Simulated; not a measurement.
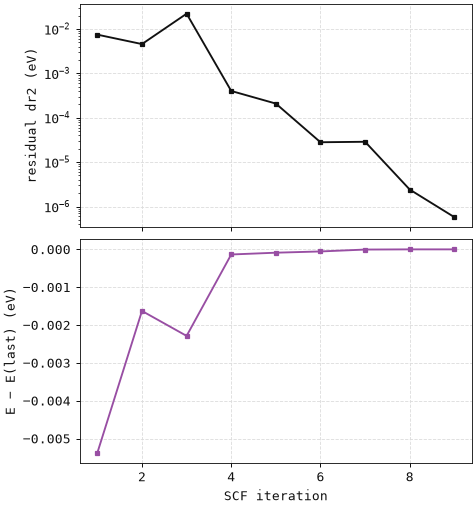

The plot shows the SCF iterations of a calculation: density residual dr2, Harris–Foulkes energy less its last value. The starting density is a sum of atomic densities corrected by a trained network.

Cu₄O (5 atoms in the cell), run with an electronic-structure code.

```
crystal:
  lattice:
    - [4.3618272167, 0.0, 0.0]
    - [0.0, 4.3618272167, 0.0]
    - [0.0, 0.0, 4.3618272167]
  atoms:
    - { symbol: Cu, position: [0.5, 0.0, 0.0] }
    - { symbol: Cu, position: [0.0, 0.5, 0.0] }
    - { symbol: Cu, position: [0.0, 0.0, 0.5] }
    - { symbol: Cu, position: [0.0, 0.0, 0.0] }
    - { symbol: O, position: [0.5, 0.5, 0.5] }
  symmetry: { detect: false }
basis:
  ecutwfc: 420
kpoints:
  mp_grid: { grid: [8, 8, 8] }
hamiltonian:
  xc: pbe
scf:
  occupations: { method: gaussian, width: 0.01 }
output:
  forces: true
  eigenvalues: true
  stress: true
```

Run as:
```bash
dft run input.yaml --threads 1 --pin off --max-ram 2560MiB --backend cpu --events-out ev --progress --plain --runs-dir out
```

### Was self-consistency reached?

It did not finish: the time limit cut it off after 9 iterations. The residual is still falling at the last step (down to 6 × 10⁻⁷).
